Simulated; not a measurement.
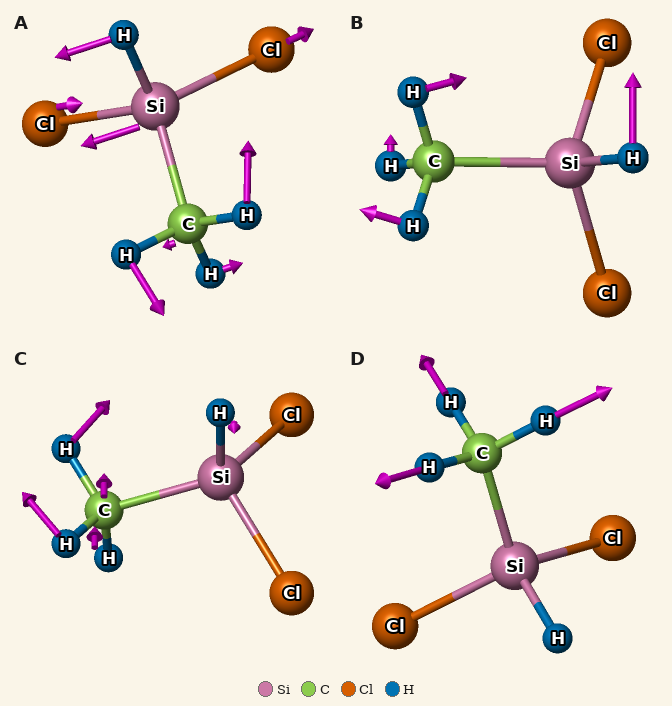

4 normal modes of one molecule or complex, as arrows. Harmonic vibrations computed with RKS PBE0-D4/def2-TZVP at a stationary point of the same level.

### Match the panels to the wavenumbers 188 cm⁻¹, 570 cm⁻¹, 746 cm⁻¹, 3055 cm⁻¹.

A: 570 cm⁻¹, out-of-phase stretching of 2 Cl–Si bonds
B: 746 cm⁻¹, angle bending
C: 188 cm⁻¹
D: 3055 cm⁻¹, in-phase stretching of 3 C–H bonds

Time and hardware: the PBE0-D4/def2-TZVP vibrational analysis behind this (8 atoms in its input) took 30 s on 4 threads of AMD EPYC 9R45. The host was shared, and the program was a development build.
